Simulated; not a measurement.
# Band structure of 1T-MgBr₂ monolayer

1T-MgBr₂ monolayer, with a = 3.774 Å in the plane. These bands were calculated with the PBE functional and spin–orbit coupling (a plane-wave cutoff of 420 eV and 12 × 12 × 1 k-points). Zero is the top of the valence band.

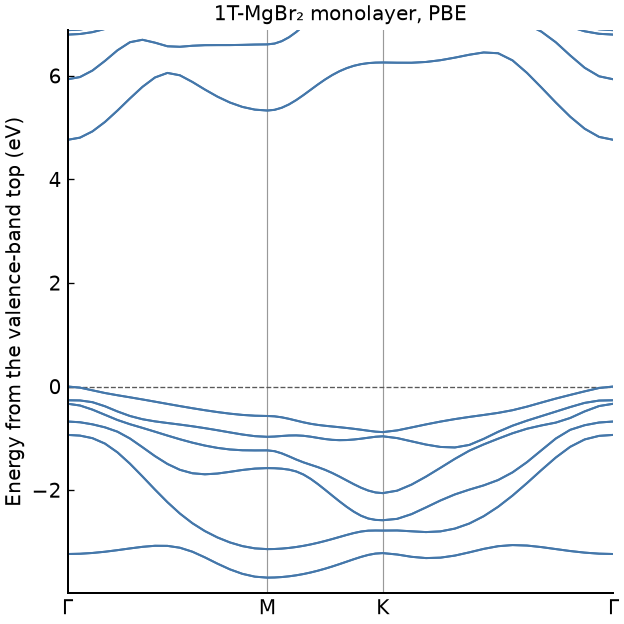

Both band edges lie at Γ on this path. The smallest gap on the path, 4.76 eV, is a vertical one to within 0.01 eV. The top valence bands (6 of them) reach down to −3.7 eV. PBE as a rule gives too small a gap, so the measured one is probably larger.

Cost of the run (SCF and bands, PBE, spin-orbit, MgBr2, 3 atoms, k-mesh 12×12×1, cutoff 420 eV): 19 s of wall time on 4 threads of Intel Xeon Platinum 8488C (Sapphire Rapids), shared host.
